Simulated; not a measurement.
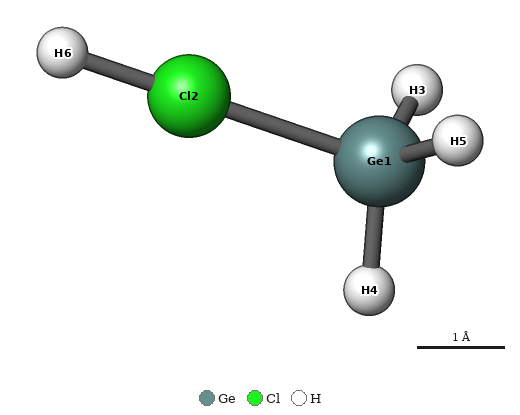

The input geometry (ball-and-stick view, seen at a tilt; atoms are numbered from 1 in the order of the input). Sticks mark near contacts. Bond lengths as drawn: Cl–Ge 2.41 Å, Cl–H 1.60 Å and Ge–H 1.53 Å.

Molecular dynamics, with input and output: GeH4Cl (part 1 of 3)

The run: molecular dynamics of GeH4Cl, multiplicity 2. Method and program: UKS r2SCAN-D4/def2-mTZVP.

It belongs to a series of runs on one base structure; here: dynamics from the highest image of the converged band. Figures and captions count atoms from 1; the log counts them from 0 in places.

### Output
```
Engine: dft, aarch64-unknown-linux-gnu
Functional definition: r2SCAN
  parameter k0 = 0.174
  parameter k1 = 0.065
  parameter a1 = 4.9479
  exchange = r2scan_x(k0 = k0, k1 = k1, a1 = a1)
  correlation = r2scan_c
748 factors; their error is unknown
mean field evaluation 1: about -69102.2494 eV, gradient 1.3e1 eV
mean field evaluation 2: about -69102.4666 eV, gradient 1.4e1 eV
mean field evaluation 4: about -69102.8497 eV, gradient 6.3e-1 eV
mean field evaluation 8: about -69102.8564 eV, gradient 1.7e-2 eV
mean field evaluation 16: about -69102.8361 eV, gradient 1.3e-5 eV
mean field -69102.83611012 eV, -2539.4823874622 hartree, gradient 1.4e-5 eV, S^2 0.764870; 0 other end points of the search recorded, 0 dependent functions left out
the calculation of the forces begins
reference -69102.83612314 eV, -2539.4823879406 hartree; 27, 26 occupied and 43, 44 virtual orbitals, 748 factors
md step     0: t =     0.00 fs  T =   300.0 K  F+E_penalty+E_count = -69102.85574945 eV  E_kin = 0.155112 eV  conserved = -69102.70063745 eV  (32 SCF iters)
these checks for a lower state are left out or cut short: starts, cluster_reference, orbital_swaps, neighbouring_geometries, increment
748 factors; their error is unknown
mean field -69102.83351605 eV, -2539.4822921319 hartree, gradient 2.0e-5 eV, S^2 0.765078; 0 other end points of the search recorded, 0 dependent functions left out
the calculation of the forces begins
reference -69102.83352909 eV, -2539.4822926113 hartree; 27, 26 occupied and 43, 44 virtual orbitals, 748 factors
md step     1: t =     0.50 fs  T =   295.1 K  F+E_penalty+E_count = -69102.85317689 eV  E_kin = 0.152584 eV  conserved = -69102.70059281 eV  (32 SCF iters)
[... from here on the SCF iterations and repeated set-up lines of each step are left out, up to the last step ...]
md step     2: t =     1.00 fs  T =   281.0 K  F+E_penalty+E_count = -69102.84581404 eV  E_kin = 0.145308 eV  conserved = -69102.70050630 eV  (33 SCF iters)
md step     3: t =     1.50 fs  T =   260.3 K  F+E_penalty+E_count = -69102.83496613 eV  E_kin = 0.134573 eV  conserved = -69102.70039341 eV  (33 SCF iters)
md step     4: t =     2.00 fs  T =   236.2 K  F+E_penalty+E_count = -69102.82237479 eV  E_kin = 0.122103 eV  conserved = -69102.70027139 eV  (33 SCF iters)
md step     5: t =     2.50 fs  T =   212.3 K  F+E_penalty+E_count = -69102.80994385 eV  E_kin = 0.109787 eV  conserved = -69102.70015699 eV  (33 SCF iters)
md step     6: t =     3.00 fs  T =   192.3 K  F+E_penalty+E_count = -69102.79947016 eV  E_kin = 0.099405 eV  conserved = -69102.70006506 eV  (33 SCF iters)
md step     7: t =     3.50 fs  T =   178.7 K  F+E_penalty+E_count = -69102.79240739 eV  E_kin = 0.092401 eV  conserved = -69102.70000645 eV  (33 SCF iters)
md step     8: t =     4.00 fs  T =   173.5 K  F+E_penalty+E_count = -69102.78968903 eV  E_kin = 0.089702 eV  conserved = -69102.69998724 eV  (33 SCF iters)
md step     9: t =     4.50 fs  T =   177.2 K  F+E_penalty+E_count = -69102.79162761 eV  E_kin = 0.091619 eV  conserved = -69102.70000829 eV  (33 SCF iters)
md step    10: t =     5.00 fs  T =   189.2 K  F+E_penalty+E_count = -69102.79789752 eV  E_kin = 0.097832 eV  conserved = -69102.70006559 eV  (33 SCF iters)
md step    11: t =     5.50 fs  T =   207.8 K  F+E_penalty+E_count = -69102.80759585 eV  E_kin = 0.107444 eV  conserved = -69102.70015148 eV  (33 SCF iters)
md step    12: t =     6.00 fs  T =   230.4 K  F+E_penalty+E_count = -69102.81936531 eV  E_kin = 0.119110 eV  conserved = -69102.70025564 eV  (33 SCF iters)
md step    13: t =     6.50 fs  T =   253.7 K  F+E_penalty+E_count = -69102.83156306 eV  E_kin = 0.131197 eV  conserved = -69102.70036585 eV  (33 SCF iters)
md step    14: t =     7.00 fs  T =   274.6 K  F+E_penalty+E_count = -69102.84246232 eV  E_kin = 0.141994 eV  conserved = -69102.70046842 eV  (34 SCF iters)
md step    15: t =     7.50 fs  T =   290.0 K  F+E_penalty+E_count = -69102.85047591 eV  E_kin = 0.149927 eV  conserved = -69102.70054873 eV  (34 SCF iters)
md step    16: t =     8.00 fs  T =   297.5 K  F+E_penalty+E_count = -69102.85439022 eV  E_kin = 0.153797 eV  conserved = -69102.70059289 eV  (34 SCF iters)
md step    17: t =     8.50 fs  T =   295.9 K  F+E_penalty+E_count = -69102.85358709 eV  E_kin = 0.152998 eV  conserved = -69102.70058892 eV  (34 SCF iters)
md step    18: t =     9.00 fs  T =   285.7 K  F+E_penalty+E_count = -69102.84822324 eV  E_kin = 0.147693 eV  conserved = -69102.70053054 eV  (34 SCF iters)
md step    19: t =     9.50 fs  T =   268.6 K  F+E_penalty+E_count = -69102.83931710 eV  E_kin = 0.138897 eV  conserved = -69102.70042048 eV  (30 SCF iters)
md step    20: t =    10.00 fs  T =   248.4 K  F+E_penalty+E_count = -69102.82868967 eV  E_kin = 0.128416 eV  conserved = -69102.70027354 eV  (34 SCF iters)
md step    21: t =    10.50 fs  T =   229.4 K  F+E_penalty+E_count = -69102.81871816 eV  E_kin = 0.118601 eV  conserved = -69102.70011690 eV  (34 SCF iters)
md step    22: t =    11.00 fs  T =   216.5 K  F+E_penalty+E_count = -69102.81190635 eV  E_kin = 0.111921 eV  conserved = -69102.69998491 eV  (33 SCF iters)
md step    23: t =    11.50 fs  T =   213.6 K  F+E_penalty+E_count = -69102.81034814 eV  E_kin = 0.110438 eV  conserved = -69102.69991047 eV  (34 SCF iters)
md step    24: t =    12.00 fs  T =   223.0 K  F+E_penalty+E_count = -69102.81522247 eV  E_kin = 0.115309 eV  conserved = -69102.69991394 eV  (28 SCF iters)
md step    25: t =    12.50 fs  T =   244.6 K  F+E_penalty+E_count = -69102.82648200 eV  E_kin = 0.126486 eV  conserved = -69102.69999588 eV  (28 SCF iters)
md step    26: t =    13.00 fs  T =   276.0 K  F+E_penalty+E_count = -69102.84284572 eV  E_kin = 0.142709 eV  conserved = -69102.70013639 eV  (33 SCF iters)
md step    27: t =    13.50 fs  T =   312.9 K  F+E_penalty+E_count = -69102.86210466 eV  E_kin = 0.161803 eV  conserved = -69102.70030174 eV  (34 SCF iters)
md step    28: t =    14.00 fs  T =   350.4 K  F+E_penalty+E_count = -69102.88164176 eV  E_kin = 0.181187 eV  conserved = -69102.70045521 eV  (34 SCF iters)
md step    29: t =    14.50 fs  T =   383.8 K  F+E_penalty+E_count = -69102.89900412 eV  E_kin = 0.198437 eV  conserved = -69102.70056683 eV  (33 SCF iters)
md step    30: t =    15.00 fs  T =   409.6 K  F+E_penalty+E_count = -69102.91237662 eV  E_kin = 0.211757 eV  conserved = -69102.70061928 eV  (33 SCF iters)
md step    31: t =    15.50 fs  T =   426.0 K  F+E_penalty+E_count = -69102.92086504 eV  E_kin = 0.220256 eV  conserved = -69102.70060874 eV  (33 SCF iters)
md step    32: t =    16.00 fs  T =   433.3 K  F+E_penalty+E_count = -69102.92456759 eV  E_kin = 0.224025 eV  conserved = -69102.70054284 eV  (33 SCF iters)
md step    33: t =    16.50 fs  T =   433.3 K  F+E_penalty+E_count = -69102.92446137 eV  E_kin = 0.224023 eV  conserved = -69102.70043805 eV  (32 SCF iters)
md step    34: t =    17.00 fs  T =   429.1 K  F+E_penalty+E_count = -69102.92215219 eV  E_kin = 0.221837 eV  conserved = -69102.70031518 eV  (32 SCF iters)
md step    35: t =    17.50 fs  T =   424.3 K  F+E_penalty+E_count = -69102.91955403 eV  E_kin = 0.219360 eV  conserved = -69102.70019453 eV  (32 SCF iters)
md step    36: t =    18.00 fs  T =   422.6 K  F+E_penalty+E_count = -69102.91856805 eV  E_kin = 0.218476 eV  conserved = -69102.70009237 eV  (29 SCF iters)
md step    37: t =    18.50 fs  T =   427.0 K  F+E_penalty+E_count = -69102.92081165 eV  E_kin = 0.220790 eV  conserved = -69102.70002156 eV  (28 SCF iters)
md step    38: t =    19.00 fs  T =   439.8 K  F+E_penalty+E_count = -69102.92740811 eV  E_kin = 0.227417 eV  conserved = -69102.69999078 eV  (30 SCF iters)
md step    39: t =    19.50 fs  T =   462.0 K  F+E_penalty+E_count = -69102.93885014 eV  E_kin = 0.238848 eV  conserved = -69102.70000240 eV  (28 SCF iters)
md step    40: t =    20.00 fs  T =   493.0 K  F+E_penalty+E_count = -69102.95496048 eV  E_kin = 0.254908 eV  conserved = -69102.70005262 eV  (28 SCF iters)
md step    41: t =    20.50 fs  T =   531.5 K  F+E_penalty+E_count = -69102.97494795 eV  E_kin = 0.274815 eV  conserved = -69102.70013330 eV  (28 SCF iters)
md step    42: t =    21.00 fs  T =   575.0 K  F+E_penalty+E_count = -69102.99753283 eV  E_kin = 0.297298 eV  conserved = -69102.70023469 eV  (28 SCF iters)
md step    43: t =    21.50 fs  T =   620.4 K  F+E_penalty+E_count = -69103.02110892 eV  E_kin = 0.320764 eV  conserved = -69102.70034526 eV  (30 SCF iters)
md step    44: t =    22.00 fs  T =   664.3 K  F+E_penalty+E_count = -69103.04393312 eV  E_kin = 0.343481 eV  conserved = -69102.70045178 eV  (29 SCF iters)
md step    45: t =    22.50 fs  T =   703.6 K  F+E_penalty+E_count = -69103.06433866 eV  E_kin = 0.363798 eV  conserved = -69102.70054070 eV  (29 SCF iters)
md step    46: t =    23.00 fs  T =   735.6 K  F+E_penalty+E_count = -69103.08095219 eV  E_kin = 0.380352 eV  conserved = -69102.70059979 eV  (29 SCF iters)
md step    47: t =    23.50 fs  T =   758.7 K  F+E_penalty+E_count = -69103.09289371 eV  E_kin = 0.392275 eV  conserved = -69102.70061852 eV  (30 SCF iters)
md step    48: t =    24.00 fs  T =   772.4 K  F+E_penalty+E_count = -69103.09994914 eV  E_kin = 0.399362 eV  conserved = -69102.70058739 eV  (30 SCF iters)
md step    49: t =    24.50 fs  T =   777.9 K  F+E_penalty+E_count = -69103.10270248 eV  E_kin = 0.402199 eV  conserved = -69102.70050306 eV  (30 SCF iters)
md step    50: t =    25.00 fs  T =   777.9 K  F+E_penalty+E_count = -69103.10255972 eV  E_kin = 0.402184 eV  conserved = -69102.70037600 eV  (30 SCF iters)
md step    51: t =    25.50 fs  T =   776.2 K  F+E_penalty+E_count = -69103.10157684 eV  E_kin = 0.401347 eV  conserved = -69102.70022989 eV  (29 SCF iters)
md step    52: t =    26.00 fs  T =   777.5 K  F+E_penalty+E_count = -69103.10209184 eV  E_kin = 0.401996 eV  conserved = -69102.70009599 eV  (26 SCF iters)
md step    53: t =    26.50 fs  T =   785.7 K  F+E_penalty+E_count = -69103.10623554 eV  E_kin = 0.406230 eV  conserved = -69102.70000584 eV  (28 SCF iters)
md step    54: t =    27.00 fs  T =   803.5 K  F+E_penalty+E_count = -69103.11543353 eV  E_kin = 0.415450 eV  conserved = -69102.69998369 eV  (28 SCF iters)
md step    55: t =    27.50 fs  T =   831.6 K  F+E_penalty+E_count = -69103.13002966 eV  E_kin = 0.429991 eV  conserved = -69102.70003882 eV  (27 SCF iters)
md step    56: t =    28.00 fs  T =   868.4 K  F+E_penalty+E_count = -69103.14914758 eV  E_kin = 0.448985 eV  conserved = -69102.70016214 eV  (28 SCF iters)
md step    57: t =    28.50 fs  T =   910.0 K  F+E_penalty+E_count = -69103.17084876 eV  E_kin = 0.470524 eV  conserved = -69102.70032465 eV  (29 SCF iters)
md step    58: t =    29.00 fs  T =   951.7 K  F+E_penalty+E_count = -69103.19257782 eV  E_kin = 0.492091 eV  conserved = -69102.70048698 eV  (29 SCF iters)
md step    59: t =    29.50 fs  T =   988.6 K  F+E_penalty+E_count = -69103.21175264 eV  E_kin = 0.511136 eV  conserved = -69102.70061631 eV  (28 SCF iters)
md step    60: t =    30.00 fs  T =  1016.5 K  F+E_penalty+E_count = -69103.22628646 eV  E_kin = 0.525596 eV  conserved = -69102.70069017 eV  (29 SCF iters)
md step    61: t =    30.50 fs  T =  1033.3 K  F+E_penalty+E_count = -69103.23494128 eV  E_kin = 0.534239 eV  conserved = -69102.70070191 eV  (29 SCF iters)
md step    62: t =    31.00 fs  T =  1038.2 K  F+E_penalty+E_count = -69103.23745375 eV  E_kin = 0.536796 eV  conserved = -69102.70065765 eV  (28 SCF iters)
md step    63: t =    31.50 fs  T =  1032.6 K  F+E_penalty+E_count = -69103.23446325 eV  E_kin = 0.533894 eV  conserved = -69102.70056882 eV  (29 SCF iters)
md step    64: t =    32.00 fs  T =  1019.0 K  F+E_penalty+E_count = -69103.22732264 eV  E_kin = 0.526869 eV  conserved = -69102.70045373 eV  (28 SCF iters)
md step    65: t =    32.50 fs  T =  1000.9 K  F+E_penalty+E_count = -69103.21781409 eV  E_kin = 0.517481 eV  conserved = -69102.70033308 eV  (29 SCF iters)
md step    66: t =    33.00 fs  T =   981.7 K  F+E_penalty+E_count = -69103.20782239 eV  E_kin = 0.507596 eV  conserved = -69102.70022647 eV  (29 SCF iters)
md step    67: t =    33.50 fs  T =   964.9 K  F+E_penalty+E_count = -69103.19903154 eV  E_kin = 0.498884 eV  conserved = -69102.70014757 eV  (27 SCF iters)
md step    68: t =    34.00 fs  T =   952.7 K  F+E_penalty+E_count = -69103.19269702 eV  E_kin = 0.492591 eV  conserved = -69102.70010566 eV  (27 SCF iters)
md step    69: t =    34.50 fs  T =   946.5 K  F+E_penalty+E_count = -69103.18950209 eV  E_kin = 0.489400 eV  conserved = -69102.70010240 eV  (27 SCF iters)
md step    70: t =    35.00 fs  T =   946.5 K  F+E_penalty+E_count = -69103.18951405 eV  E_kin = 0.489378 eV  conserved = -69102.70013592 eV  (27 SCF iters)
md step    71: t =    35.50 fs  T =   951.6 K  F+E_penalty+E_count = -69103.19221740 eV  E_kin = 0.492018 eV  conserved = -69102.70019960 eV  (27 SCF iters)
md step    72: t =    36.00 fs  T =   959.9 K  F+E_penalty+E_count = -69103.19661068 eV  E_kin = 0.496326 eV  conserved = -69102.70028514 eV  (25 SCF iters)
md step    73: t =    36.50 fs  T =   968.9 K  F+E_penalty+E_count = -69103.20134602 eV  E_kin = 0.500964 eV  conserved = -69102.70038170 eV  (28 SCF iters)
md step    74: t =    37.00 fs  T =   975.6 K  F+E_penalty+E_count = -69103.20489498 eV  E_kin = 0.504414 eV  conserved = -69102.70048074 eV  (28 SCF iters)
md step    75: t =    37.50 fs  T =   977.0 K  F+E_penalty+E_count = -69103.20571062 eV  E_kin = 0.505141 eV  conserved = -69102.70056943 eV  (28 SCF iters)
md step    76: t =    38.00 fs  T =   970.5 K  F+E_penalty+E_count = -69103.20242069 eV  E_kin = 0.501784 eV  conserved = -69102.70063711 eV  (29 SCF iters)
md step    77: t =    38.50 fs  T =   954.2 K  F+E_penalty+E_count = -69103.19401077 eV  E_kin = 0.493339 eV  conserved = -69102.70067213 eV  (28 SCF iters)
md step    78: t =    39.00 fs  T =   927.1 K  F+E_penalty+E_count = -69103.18000794 eV  E_kin = 0.479345 eV  conserved = -69102.70066295 eV  (28 SCF iters)
md step    79: t =    39.50 fs  T =   889.8 K  F+E_penalty+E_count = -69103.16064648 eV  E_kin = 0.460042 eV  conserved = -69102.70060408 eV  (28 SCF iters)
md step    80: t =    40.00 fs  T =   844.1 K  F+E_penalty+E_count = -69103.13694149 eV  E_kin = 0.436441 eV  conserved = -69102.70050010 eV  (28 SCF iters)
md step    81: t =    40.50 fs  T =   793.5 K  F+E_penalty+E_count = -69103.11062210 eV  E_kin = 0.410260 eV  conserved = -69102.70036185 eV  (29 SCF iters)
md step    82: t =    41.00 fs  T =   742.1 K  F+E_penalty+E_count = -69103.08392887 eV  E_kin = 0.383715 eV  conserved = -69102.70021356 eV  (29 SCF iters)
md step    83: t =    41.50 fs  T =   694.6 K  F+E_penalty+E_count = -69103.05923476 eV  E_kin = 0.359148 eV  conserved = -69102.70008630 eV  (25 SCF iters)
md step    84: t =    42.00 fs  T =   654.8 K  F+E_penalty+E_count = -69103.03856503 eV  E_kin = 0.338556 eV  conserved = -69102.70000916 eV  (25 SCF iters)
md step    85: t =    42.50 fs  T =   625.0 K  F+E_penalty+E_count = -69103.02314501 eV  E_kin = 0.323144 eV  conserved = -69102.70000140 eV  (26 SCF iters)
md step    86: t =    43.00 fs  T =   605.4 K  F+E_penalty+E_count = -69103.01310573 eV  E_kin = 0.313041 eV  conserved = -69102.70006461 eV  (26 SCF iters)
md step    87: t =    43.50 fs  T =   594.3 K  F+E_penalty+E_count = -69103.00745721 eV  E_kin = 0.307274 eV  conserved = -69102.70018335 eV  (26 SCF iters)
md step    88: t =    44.00 fs  T =   588.0 K  F+E_penalty+E_count = -69103.00433862 eV  E_kin = 0.304012 eV  conserved = -69102.70032642 eV  (28 SCF iters)
md step    89: t =    44.50 fs  T =   582.2 K  F+E_penalty+E_count = -69103.00148610 eV  E_kin = 0.301026 eV  conserved = -69102.70046047 eV  (28 SCF iters)
md step    90: t =    45.00 fs  T =   572.9 K  F+E_penalty+E_count = -69102.99675805 eV  E_kin = 0.296201 eV  conserved = -69102.70055699 eV  (28 SCF iters)
md step    91: t =    45.50 fs  T =   557.0 K  F+E_penalty+E_count = -69102.98858060 eV  E_kin = 0.287982 eV  conserved = -69102.70059891 eV  (28 SCF iters)
md step    92: t =    46.00 fs  T =   533.1 K  F+E_penalty+E_count = -69102.97622366 eV  E_kin = 0.275641 eV  conserved = -69102.70058232 eV  (28 SCF iters)
md step    93: t =    46.50 fs  T =   501.6 K  F+E_penalty+E_count = -69102.95987722 eV  E_kin = 0.259363 eV  conserved = -69102.70051404 eV  (30 SCF iters)
md step    94: t =    47.00 fs  T =   464.5 K  F+E_penalty+E_count = -69102.94055076 eV  E_kin = 0.240141 eV  conserved = -69102.70040945 eV  (31 SCF iters)
md step    95: t =    47.50 fs  T =   424.6 K  F+E_penalty+E_count = -69102.91984318 eV  E_kin = 0.219556 eV  conserved = -69102.70028715 eV  (31 SCF iters)
md step    96: t =    48.00 fs  T =   385.8 K  F+E_penalty+E_count = -69102.89965160 eV  E_kin = 0.199486 eV  conserved = -69102.70016577 eV  (27 SCF iters)
```

Time and hardware: the r2SCAN-D4/def2-mTZVP dynamics run behind this (6 atoms in its input) took 4.1 min (wall time) on 4 threads of Arm Neoverse V2, with a peak memory of 0.2 GiB. Command: `dft run input.yaml --threads 4 --pin off --max-ram 5120MiB --backend cpu --events-out ev --progress --plain --runs-dir out`. The host was shared, so the time is rough. The program was a development build.
